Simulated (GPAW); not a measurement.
## In chain with an O atom on top of one atom: current against bias, fitted and tested on a withheld row

System: In chain with an O atom on top of one atom, 11 In and 1 O in the cell. Cell as run: a = 9.000, b = 9.000, c = 32.450 Å, angles 90.0, 90.0, 90.0°, 12 atoms. From the study “The basis that the transmission of an In chain with an O atom on top of one atom needs”.

Method: GPAW LCAO, PAW setups; Landauer transmission from Green's functions with principal layers (ASE), zero bias; GPAW LCAO, PAW setups; Landauer transmission from Green's functions with principal layers (ASE), zero bias (GPAW 26.7.0). Settings shared by all rows: DZP basis, PBE, grid spacing 0.18 Å, smearing width 0.1 eV, energies (-2, 2, 0.05) eV, broadening 0.0001 eV, 1×1×3 SCF mesh, 13 k-points along the leads, period 8.85 Å, temperature 300 K. The geometry was built from estimated bond lengths and not relaxed, so the numbers describe this model structure. The run had no spin polarisation, so a magnetic state, which chains and small molecules with open shells often have, wasn't tested. Spin-orbit coupling is left out, which matters for the heavy atoms here. The currents use the zero-bias T(E) throughout, which holds only while the bias is small against the distance to the nearest feature.

Current through one cell, from the zero-bias transmission. not self-consistent under bias; the bias window is split evenly.

Results; the value marked ? is withheld:

```tsv
bias (V)	current (μA)
0.1	8.2
0.2	16.3
0.5	40.0
1	78.5
1.5	?
2	158.3
```

Q: Choose a law, fit it, and give the withheld current (bias = 1.5 V).

**Law.** With a transmission fixed at zero bias and a window split evenly, the current is odd in the bias: the first term is the conductance and the next ones follow the change of the transmission across the window. In symbols, I = c1 V + c3 V³ + c5 V⁵, with current in μA.

**Fit.** Least squares on 5 rows gives c1 = 80.949, c3 = -3.1344 and c5 = 0.6712.

```tsv
bias (V)	computed	fit	computed − fit
0.1	8.2	8.09	0.11
0.2	16.3	16.16	0.14
0.5	40.0	40.10	-0.10
1	78.5	78.49	0.01
2	158.3	158.30	0.00
```

In this fit the linear term is a conductance of 1.04 G₀ (G₀ = 77.48 μS).

**Prediction.** At bias = 1.5 V the law predicts 115.94 μA. The computed value is 117.3 μA, 1.36 above the prediction (1.2 % of it). The row lies between fitted rows, so this is an interpolation. The miss is 15 times the rms residual of the fit, 0.09.

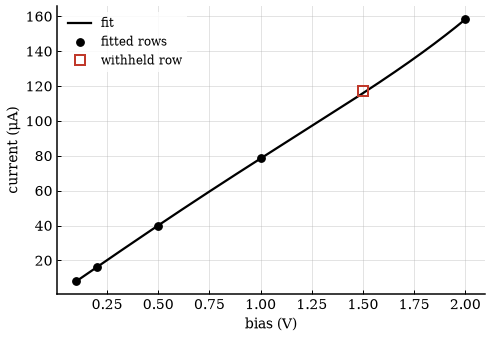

The rows, the fitted law and the withheld row.

Cost of the run (GPAW, transmission, PBE, LCAO, In11O, 12 atoms, k-mesh 1×1×3, basis dzp, transverse mesh 1×1): 80 s of wall time on 1 thread of Arm Neoverse V1, shared host.

[Logs are printed without paths, hosts, clocks, repeated set-up lines and the standing remarks that a program may print on its own settings, such as how far it seeks lower states.]

[Hosts, paths, dates, database ids (printed as entryN), source tags and the programs' standing remarks are cut or masked in the printed files.]
